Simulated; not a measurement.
Molecular dynamics, with input and output: CH₇MoN₃O

CH₇MoN₃O, SMILES C[O][Mo](=[NH])(=[NH])[NH2], set up with RKS PBE, rpa/def2-SVP.

The geometry comes from this level: PBE0-D4/def2-TZVP.

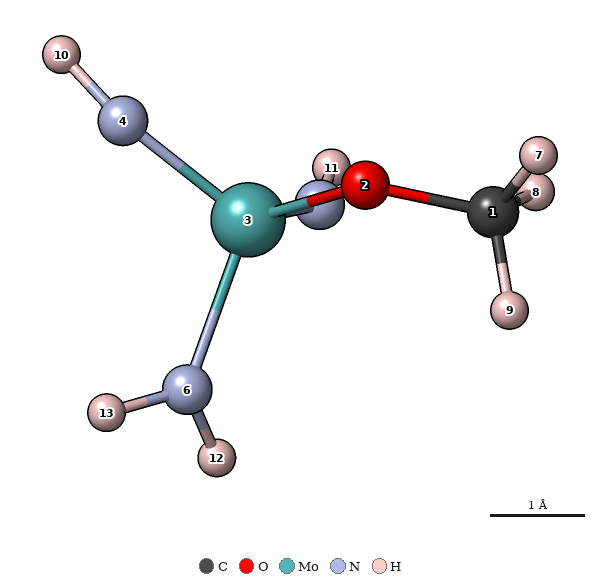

Fig. 1: The starting structure (ball-and-stick view, seen at an oblique angle; atoms are numbered from 1 in the order of the input). Sticks mark near contacts.

### Input
```yaml
crystal:
  periodic: [false, false, false]
  atoms:
    - {symbol: C, position_ang: [-0.118321, -1.914449, 1.221685]}
    - {symbol: O, position_ang: [0.736393, -1.026764, 0.552024]}
    - {symbol: Mo, position_ang: [0.263974, 0.455105, -0.511558]}
    - {symbol: N, position_ang: [1.607187, 0.810599, -1.544375]}
    - {symbol: N, position_ang: [-1.198101, 0.087523, -1.364605]}
    - {symbol: N, position_ang: [-0.097642, 2.029520, 0.565073]}
    - {symbol: H, position_ang: [0.443221, -2.817953, 1.478390]}
    - {symbol: H, position_ang: [-0.973943, -2.195304, 0.596990]}
    - {symbol: H, position_ang: [-0.496611, -1.468900, 2.149256]}
    - {symbol: H, position_ang: [2.064378, 0.954194, -2.433287]}
    - {symbol: H, position_ang: [-1.764157, -0.054265, -2.189565]}
    - {symbol: H, position_ang: [-1.030565, 2.352030, 0.768299]}
    - {symbol: H, position_ang: [0.584590, 2.753864, 0.726474]}
basis:
  gaussian: {orbitals: def2-SVP}
hamiltonian: {xc: {name: PBE}}
correlation: {method: rpa}
md: {timestep: 1 fs, n_steps: 30, ensemble: nvt_langevin, temperature: 500, initial_velocities: maxwell_boltzmann, friction: 0.01, seed: 599}
```

Launched with:
```bash
dft run in.yaml --threads 4 --pin off --events-out ev --progress --plain --max-ram 11315MiB
```

### Output
```
Error: forces are implemented only for Hartree–Fock and Kohn–Sham states of molecules, for MP2, coupled cluster and FCI on these and for active spaces without a correction or with SC-NEVPT2: ask for no forces
```

### What the run reported

| quantity | value |
| --- | --- |
| outcome | refused by the program |
| hardware | 4 threads of Arm Neoverse V2, 23 GiB of memory available, shared host |

### Diagnosis

The program refused the input: “forces are implemented only for Hartree–Fock and Kohn–Sham states of molecules, for MP2, coupled cluster and FCI on these and for active spaces without a correction or with SC-NEVPT2: ask for no forces”

The run behind this (13 atoms in its input) lasted 0.05 s of wall time on 4 threads of Arm Neoverse V2. The machine was shared, and the program was a development build.
